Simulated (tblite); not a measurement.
## Run report: C$_{4}$H$_{9}$GeO, frequency calculation

C$_{4}$H$_{9}$GeO, multiplicity 2, SMILES C=[CH][GeH][O]CC, computed with GFN2-xTB harmonic vibrations, gas phase (tblite 0.8.0).

It belongs to a series of runs on one base structure; here: H removed from Ge.

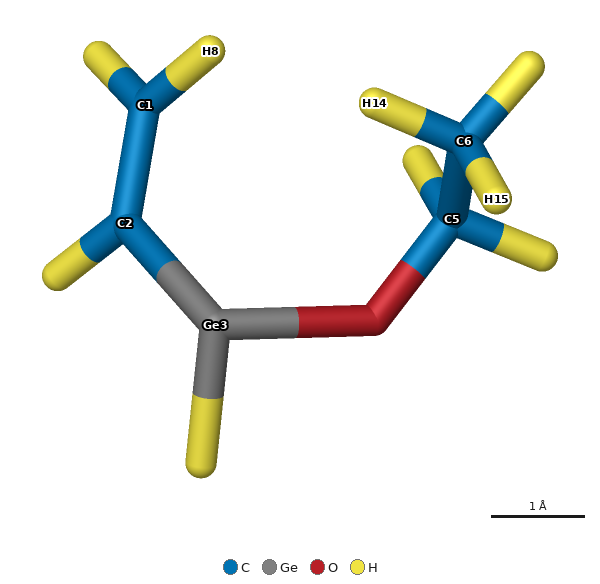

Figure 1. The structure (stick view, seen at a tilt; atoms are numbered from 1 in the order of the input). Sticks mark near contacts. Bond lengths as drawn: C–C 1.32 to 1.52 Å, C–Ge 2.04 Å, C–H 1.08 to 1.10 Å, C–O 1.39 Å, Ge–H 1.59 Å and Ge–O 1.80 Å.

The input:
```
{"job": {"kind": "ir", "xc": "GFN2-xTB", "basis": "xTB"}, "charge": 0, "multiplicity": 2}
C      1.891655     1.279960    -0.632560
C      2.068224     0.021683    -0.978946
Ge     0.580435    -1.301068    -1.423715
O     -0.381414    -1.397620     0.090248
C     -1.061016    -0.390635     0.774898
C     -2.091537     0.320978    -0.094174
H      2.710202     1.926646    -0.342375
H      0.913719     1.737673    -0.612700
H      3.056158    -0.416252    -1.029353
H      1.239174    -2.718856    -1.140369
H     -0.346813     0.343755     1.173136
H     -1.565622    -0.872204     1.622063
H     -2.632729     1.059954     0.491214
H     -1.589346     0.816183    -0.926015
H     -2.795504    -0.402208    -0.498919
```

The first line tells a small driver script what to run in tblite; the rest is the geometry in Å.

Hardware: 1 CPU thread, shared host.

Command:
```bash
OMP_NUM_THREADS=1 python <driver script> task.json out
```

Output:
```
mode    cm-1     km/mol
  1      38.1      1.81
  2      55.1      0.19
  3      97.0      0.23
  4     112.7      1.61
  5     177.6      2.63
  6     237.1      2.71
  7     259.0      5.34
  8     406.1     13.43
  9     418.9      3.26
 10     436.3     80.33
 11     441.6     24.60
 12     572.7     85.03
 13     619.2     71.43
 14     834.6      0.46
 15     885.8      8.21
 16     938.0     10.08
 17     943.0      6.75
 18     987.4     27.66
 19    1081.8     11.17
 20    1113.9     72.94
 21    1149.1      6.30
 22    1169.8     67.23
 23    1258.5      0.49
 24    1332.5      5.20
 25    1388.9      8.75
 26    1395.6      4.81
 27    1446.0    623.65
 28    1475.8      4.29
 29    1485.6      7.36
 30    1490.7      0.95
 31    1645.7     14.33
 32    2863.6     46.06
 33    2904.9     49.94
 34    2990.8     49.07
 35    3015.8     16.06
 36    3030.1     43.10
 37    3035.6     21.27
 38    3038.5     32.32
 39    3069.8     26.69
```

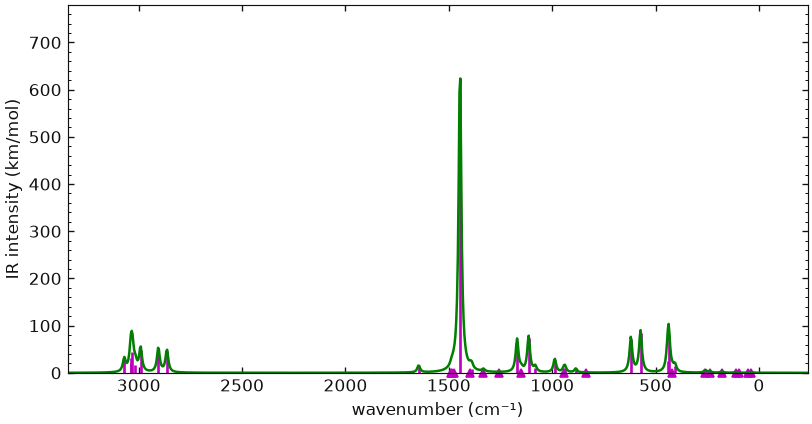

Figure 2. Harmonic infrared spectrum, unscaled: sticks (degenerate modes added up, dark ones marked on the axis) with a Lorentzian envelope of 16 cm⁻¹ full width, scaled to the tallest stick. 39 modes from 38 to 3070 cm⁻¹, none imaginary. The strongest line is at 1446 cm⁻¹ (624 km/mol).

Key numbers:

| quantity | value |
| --- | --- |
| outcome | converged |
| total energy | −519.2770 eV |
| zero-point energy | 71.2550 kcal/mol |
| wall time | 0.66 s |
| peak memory | 0.18 GiB |

Hardware used: one thread of Arm Neoverse N1. The machine was shared with other jobs.
